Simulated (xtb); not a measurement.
**Property calculation, with input and output: C2H7BF2Si (charge −1) (part 1 of 2)**

C2H7BF2Si, charge −1, multiplicity 2, computed with GFN1-xTB, ALPB solvent acetonitrile (xtb 6.7.1 later snapshot).

The run did not end well. The geometry was optimised with GFN2-xTB.

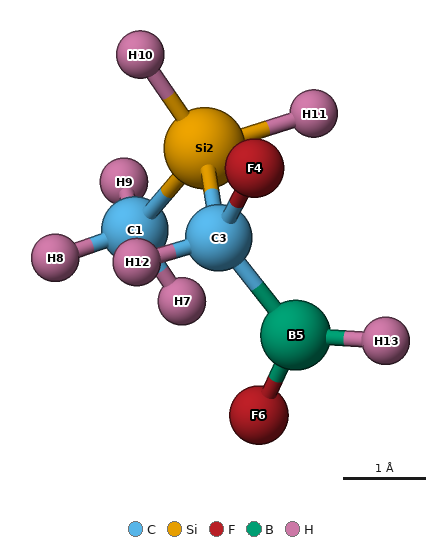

*The input geometry (ball-and-stick view, seen at a tilt; atoms are numbered from 1 in the order of the input).*

Bond lengths as drawn: B–C 1.55 Å, B–F 1.32 Å, B–H 1.17 Å, C–F 1.40 Å, C–H 1.09 Å, C–Si 1.89 to 1.95 Å and H–Si 1.47 Å.

Input file (coord):
```
$coord angs
    -0.7506600    -1.1473200    -1.2508000  C
    -0.2824200    -0.8970600     0.5674900  Si
     0.9817100     0.5784300     0.6941400  C
     1.4435200     0.5715100     2.0137400  F
     0.3171400     1.9172300     0.2734500  B
     0.0762000     2.1013400    -1.0138700  F
    -1.2324700    -0.2637100    -1.6611000  H
     0.1212400    -1.3569000    -1.8658400  H
    -1.4374000    -1.9804700    -1.3613200  H
     0.4336500    -2.0481900     1.1279600  H
    -1.4481300    -0.5690200     1.3958000  H
     1.8484300     0.3118800     0.0803300  H
    -0.0501100     2.7475900     1.0146100  H
$end
```

File detailed.inp:
```
$chrg -1
$spin 1
$scc
   broydamp=0.2
$end
```

Run on 1 thread of Arm Neoverse N1, 98 GiB of memory available, shared host.

Run as:
```bash
xtb coord --dipole --gfn 1 --acc 30 --input detailed.inp --vfukui --alpb acetonitrile > out.txt 2> xtb.err
```

Log:
```
* xtb version 6.7.1
   ID    Z sym.   atoms
    1    6 C      1, 3
    2   14 Si     2
    3    9 F      4, 6
    4    5 B      5
    5    1 H      7-13

           -------------------------------------------------
          |                Calculation Setup                |
           -------------------------------------------------

          program call               : xtb coord --dipole --gfn 1 --acc 30 --input detailed.inp --vfukui --alpb acetonitrile
          coordinate file            : coord
          omp threads                :                     1

           -------------------------------------------------
          |                 G F N 1 - x T B                 |
           -------------------------------------------------

      * Hamiltonian:
        H0-scaling (s, p, d)           1.850000    2.250000    2.000000
        zeta-weighting                 0.000000
      * Dispersion:
        s8                             2.400000
        a1                             0.630000
        a2                             5.000000
        s9                             0.000000
      * Repulsion:
        kExp                           1.500000
        rExp                           1.000000
      * Coulomb:
        alpha                          2.000000
        third order                    atomic
        anisotropic                    false
      * Halogen bond correction:
        rad-scale                      1.300000
        damping                        0.440000

      * Solvation model:               ALPB
        Solvent                        acetonitrile
        Parameter file                 internal GFN1-xTB/ALPB
        Dielectric constant                3.7500E+01
        Reference state                gsolv [1 M gas/solution]
        Free energy shift                  6.2816E-03 Eh       3.9417E+00 kcal/mol
        Temperature                        2.9815E+02 K
        Density                            7.8600E-01 kg/L
        Solvent mass                       4.1050E+01 g/mol
        Interaction kernel             P16
        Born radius scaling (c1)           1.7240E+00
        Born radii integrator          GBOBC
        Born offset                        0.0000E+00 a0       0.0000E+00 AA
        H-bond correction              true
        Ion screening                  false
        Surface tension                    1.0000E-05 Eh       1.5569E+01 dyn/cm
        Grid points                               230 per atom

          ...................................................
          :                      SETUP                      :
          :.................................................:
          :  # basis functions                  44          :
          :  # atomic orbitals                  43          :
          :  # shells                           27          :
          :  # electrons                        37          :
          :  # halogen bonds                     0          :
          :  max. iterations                   250          :
          :  Hamiltonian                  GFN1-xTB          :
          :  restarted?                      false          :
          :  GBSA solvation                   true          :
          :  PC potential                    false          :
          :  electronic temp.          300.0000000     K    :
          :  accuracy                   30.0000000          :
          :  -> integral cutoff          0.2000000E+02      :
          :  -> integral neglect         0.3000000E-06      :
          :  -> SCF convergence          0.3000000E-04 Eh   :
          :  -> wf. convergence          0.6000000E-03 e    :
          :  Broyden damping             0.2000000          :
          :  net charge                         -1          :
          :  unpaired electrons                  1          :
          ...................................................

 iter      E             dE          RMSdq      gap      omega  full diag
   1    -21.9157802 -0.219158E+02  0.772E+00    0.78       0.0  T
   2    -21.9326554 -0.168752E-01  0.620E+00    0.82       1.0  T
   3    -21.9297512  0.290418E-02  0.131E+00    1.04       1.0  T
   4    -21.9403354 -0.105842E-01  0.325E-01    0.82       1.0  T
   5    -21.9413153 -0.979909E-03  0.183E-01    0.87       1.0  T
   6    -21.9414233 -0.107961E-03  0.800E-02    0.89       1.0  T
   7    -21.9414629 -0.396429E-04  0.111E-02    0.88       2.5  T
   8    -21.9414627  0.245870E-06  0.101E-02    0.87       2.8  T
   9    -21.9414638 -0.111721E-05  0.168E-03    0.88      16.5  T
  10    -21.9414638  0.205084E-07  0.194E-03    0.88      14.3  T

   *** convergence criteria satisfied after 10 iterations ***

         #    Occupation            Energy/Eh            Energy/eV
      -------------------------------------------------------------
         1        2.0000           -0.7771283             -21.1467
       ...           ...                  ...                  ...
        13        2.0000           -0.4678813             -12.7317
        14        2.0000           -0.4376717             -11.9097
        15        2.0000           -0.4309048             -11.7255
        16        2.0000           -0.4166854             -11.3386
        17        2.0000           -0.3940878             -10.7237
        18        2.0000           -0.3635035              -9.8914
        19        1.0000           -0.1690001              -4.5987 (HOMO)
        20                         -0.1367749              -3.7218 (LUMO)
        21                         -0.1354080              -3.6846
        22                         -0.0917298              -2.4961
        23                         -0.0729921              -1.9862
        24                         -0.0609582              -1.6588
       ...                                ...                  ...
        43                          1.4705231              40.0150
      -------------------------------------------------------------
                  HL-Gap            0.0322251 Eh            0.8769 eV
             Fermi-level           -0.2096202 Eh           -5.7041 eV

 SCC (total)                   0 d,  0 h,  0 min,  0.016 sec
 SCC setup                      ...        0 min,  0.000 sec (  2.558%)
 Dispersion                     ...        0 min,  0.000 sec (  0.276%)
 classical contributions        ...        0 min,  0.000 sec (  0.093%)
 integral evaluation            ...        0 min,  0.003 sec ( 20.876%)
 iterations                     ...        0 min,  0.005 sec ( 31.653%)
 molecular gradient             ...        0 min,  0.007 sec ( 43.143%)
 printout                       ...        0 min,  0.000 sec (  1.300%)

         :::::::::::::::::::::::::::::::::::::::::::::::::::::
         ::                     SUMMARY                     ::
         :::::::::::::::::::::::::::::::::::::::::::::::::::::
         :: total energy             -21.787274560971 Eh    ::
         :: w/o Gsasa/hb/shift       -21.782843933955 Eh    ::
         :: gradient norm              0.115625831312 Eh/a0 ::
         :: HOMO-LUMO gap              0.876890809411 eV    ::
         ::.................................................::
         :: SCC energy               -21.941463765513 Eh    ::
         :: -> electrostatic           0.138206538020 Eh    ::
         :: -> Gsolv                  -0.077520671069 Eh    ::
         ::    -> Gelec               -0.073090044053 Eh    ::
         ::    -> Gsasa               -0.010561930113 Eh    ::
         ::    -> Ghb                 -0.000150269917 Eh    ::
         ::    -> Gshift               0.006281573015 Eh    ::
         :: repulsion energy           0.158545629059 Eh    ::
         :: dispersion energy         -0.004356424517 Eh    ::
         :: halogen bond corr.         0.000000000000 Eh    ::
         :: add. restraining           0.000000000000 Eh    ::
         :: total charge              -1.000000000049 e     ::
         :::::::::::::::::::::::::::::::::::::::::::::::::::::

Fukui index Calculation

Run single point for reduced species

 iter      E             dE          RMSdq      gap      omega  full diag
   1    -22.0666201 -0.220666E+02  0.161E+00    0.88       0.0  T
   2    -22.0812498 -0.146298E-01  0.103E+00    0.72       1.0  T
   3    -22.0848134 -0.356355E-02  0.920E-01    0.73       1.0  T
   4    -22.0944880 -0.967459E-02  0.999E-01    0.72       1.0  T
   5    -22.0919814  0.250661E-02  0.100E+00    0.71       1.0  T
   6    -22.5923367 -0.500355E+00  0.313E+00    0.47       1.0  T
   7    -22.1104272  0.481909E+00  0.119E+00    0.65       1.0  T
   8    -22.0981547  0.122725E-01  0.219E+00    0.56       1.0  T
   9    -22.1183866 -0.202320E-01  0.339E+00    0.43       1.0  T
  10    -22.1089558  0.943084E-02  0.152E+00    0.62       1.0  T
  11    -22.2486180 -0.139662E+00  0.234E+00    0.52       1.0  T
  12    -22.3312054 -0.825874E-01  0.264E+00    0.49       1.0  T
  13    -22.5672465 -0.236041E+00  0.321E+00    0.43       1.0  T
  14    -22.6488222 -0.815757E-01  0.336E+00    0.41       1.0  T
  15    -22.6170522  0.317700E-01  0.330E+00    0.42       1.0  T
  16    -22.5364831  0.805690E-01  0.315E+00    0.44       1.0  T
  17    -22.2850881  0.251395E+00  0.249E+00    0.51       1.0  T
  18    -22.2224422  0.626458E-01  0.225E+00    0.53       1.0  T
  19    -22.1533368  0.691054E-01  0.190E+00    0.57       1.0  T
  20    -22.1287635  0.245733E-01  0.178E+00    0.58       1.0  T
  21    -22.1390859 -0.103224E-01  0.183E+00    0.57       1.0  T
  22    -22.1671390 -0.280531E-01  0.195E+00    0.56       1.0  T
  23    -22.2162355 -0.490965E-01  0.213E+00    0.54       1.0  T
  24    -22.2672722 -0.510367E-01  0.226E+00    0.53       1.0  T
  25    -22.2360210  0.312512E-01  0.209E+00    0.55       1.0  T
  26    -22.1143166  0.121704E+00  0.137E+00    0.63       1.0  T
  27    -22.1014652  0.128514E-01  0.184E+00    0.59       1.0  T
  28    -22.1287727 -0.273075E-01  0.350E+00    0.42       1.0  T
  29    -22.4174210 -0.288648E+00  0.607E+00    0.16       1.0  T
  30    -22.9899640 -0.572543E+00  0.785E+00    0.05       1.0  T
  31    -23.5015118 -0.511548E+00  0.886E+00    0.13       1.0  T
  32    -23.6561100 -0.154598E+00  0.910E+00    0.15       1.0  T
  33    -23.5979029  0.582071E-01  0.901E+00    0.14       1.0  T
  34    -23.2910967  0.306806E+00  0.849E+00    0.09       1.0  T
  35    -23.2611295  0.299672E-01  0.842E+00    0.09       1.0  T
  36    -23.8101148 -0.548985E+00  0.932E+00    0.17       1.0  T
  37    -24.4251222 -0.615007E+00  0.101E+01    0.26       1.0  T
  38    -24.2860543  0.139068E+00  0.994E+00    0.24       1.0  T
  39    -26.0050707 -0.171902E+01  0.116E+01    0.44       1.0  T
  40    -23.6317597  0.237331E+01  0.904E+00    0.14       1.0  T
  41    -31.7903163 -0.815856E+01  0.151E+01    0.74       1.0  T
  42    -22.0991357  0.969118E+01  0.180E+00    0.68       1.0  T
  43    -22.9995792 -0.900444E+00  0.790E+00    0.04       1.0  T
  44    -30.0580070 -0.705843E+01  0.143E+01    0.70       1.0  T
  45    -22.3184807  0.773953E+01  0.538E+00    0.23       1.0  T
  46    -37.9261301 -0.156076E+02  0.175E+01    0.71       1.0  T
  47    -22.5984076  0.153277E+02  0.670E+00    0.10       1.0  T
  48    -43.0041407 -0.204057E+02  0.190E+01    0.64       1.0  T
  49    -70.7326982 -0.277286E+02  0.247E+01    0.40       1.0  T
  50    -23.0806381  0.476521E+02  0.808E+00    0.05       1.0  T
  51    -30.6374854 -0.755685E+01  0.146E+01    0.72       1.0  T
  52    -23.5125661  0.712492E+01  0.886E+00    0.13       1.0  T
  53    -30.0100149 -0.649745E+01  0.142E+01    0.70       1.0  T
  54    -25.7127779  0.429724E+01  0.114E+01    0.41       1.0  T
  55    -42.1887560 -0.164760E+02  0.188E+01    0.66       1.0  T
  56    -26.9623277  0.152264E+02  0.124E+01    0.52       1.0  T
  57    -32.3512860 -0.538896E+01  0.154E+01    0.75       1.0  T
  58    -24.7502136  0.760107E+01  0.105E+01    0.30       1.0  T
  59    -35.4934372 -0.107432E+02  0.166E+01    0.75       1.0  T
  60    -25.3009161  0.101925E+02  0.110E+01    0.37       1.0  T
  61    -38.2805393 -0.129796E+02  0.176E+01    0.72       1.0  T
  62    -28.8064043  0.947414E+01  0.136E+01    0.64       1.0  T
  63    -30.8109634 -0.200456E+01  0.146E+01    0.73       1.0  T
  64    -28.3914385  0.241952E+01  0.133E+01    0.62       1.0  T
  65    -32.4592080 -0.406777E+01  0.154E+01    0.75       1.0  T
  66    -27.6107276  0.484848E+01  0.128E+01    0.57       1.0  T
  67    -33.5332811 -0.592255E+01  0.159E+01    0.75       1.0  T
  68    -28.0266087  0.550667E+01  0.131E+01    0.60       1.0  T
  69    -32.5485167 -0.452191E+01  0.154E+01    0.75       1.0  T
  70    -28.4486191  0.409990E+01  0.134E+01    0.62       1.0  T
  71    -31.6501802 -0.320156E+01  0.150E+01    0.74       1.0  T
  72    -28.8636556  0.278652E+01  0.136E+01    0.64       1.0  T
  73    -30.9201602 -0.205650E+01  0.147E+01    0.72       1.0  T
  74    -29.2694099  0.165075E+01  0.138E+01    0.66       1.0  T
  75    -30.3712942 -0.110188E+01  0.144E+01    0.70       1.0  T
```

The xtb run behind this (13 atoms in its input) lasted 0.53 s of wall time on one thread of Arm Neoverse N1. The machine was shared with other jobs.
